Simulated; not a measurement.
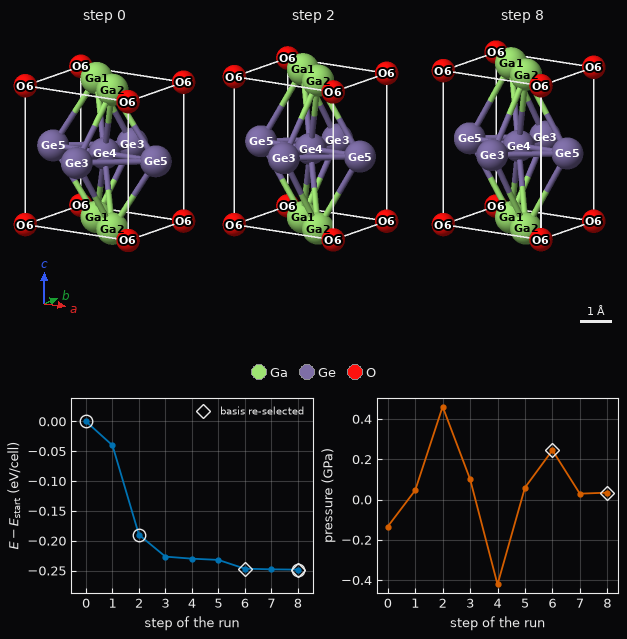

Frames of a relaxation of crystalline Ga$_{2}$Ge$_{3}$O (a generated structure, set up in P6/mmm) (coarse preliminary run), marked on the history of the run. Style: ball-and-stick. Shown: the cell of the calculation, slightly off an axis.

Method: DFT PBE, scalar-relativistic, plane waves, PAW. Settings: plane-wave cutoff 420 eV; k-point mesh 6 × 6 × 4; occupations gaussian; smearing width 0.1 eV; no spin polarisation; cell and atoms relaxed; force threshold 0.04 eV/Å; at most 70 steps.

Question: What happens along the run?

Answer: Over 6 accepted moves (8 points after the start) the energy falls by 0.248 eV per cell of the calculation. All forces vanish by symmetry, so only the cell relaxes. Pressure: −0.13 GPa at the start and 0.03 GPa at the end. The SCF was repeated twice at an unchanged geometry on a basis and grid sized afresh for the cell, which shifted the energy by 14.7 meV per cell of the calculation at most. The atoms keep their places relative to the cell (all moves are under 0.005 Å). Cell: a = b 5.345 → 5.080 Å (−5.0 %), c 4.661 → 5.169 Å (+10.9 %). Volume +0.2 %. Some distances before and after: Ga1–Ge3 2.795 → 2.971 Å, Ge3–Ge4 2.673 → 2.540 Å. Among the angles between lasting bonds that change: Ge3–Ga1–Ge3 113.0° → 120.9°, Ge3–Ga1–Ge4 148.0° → 151.4°. The space group stays P6/mmm (No. 191). The run took 86 s on 1 thread of Intel(R) Xeon(R) Processor @ 2.70GHz (shared host), peak memory 0.47 GiB. Energy changes below include the shifts from bases selected anew. From step 0 to 2: volume −1.3 %, energy −0.190 eV per cell of the calculation. From step 2 to 8: volume +1.5 %, energy −58.3 meV per cell of the calculation.

```tsv
step	E − E(0), meV/atom	pressure, GPa	volume, Å³/atom	note
0	0.00	-0.13	19.221	
1	-6.68	0.05	19.155	
2	-31.65	0.46	18.976	
3	-37.74	0.10	19.174	
4	-38.32	-0.42	19.321	
5	-38.66	0.06	19.159	
6	-41.11	0.24	19.159	same geometry, new basis
7	-41.29	0.03	19.254	
8	-41.37	0.03	19.254	same geometry, new basis
```
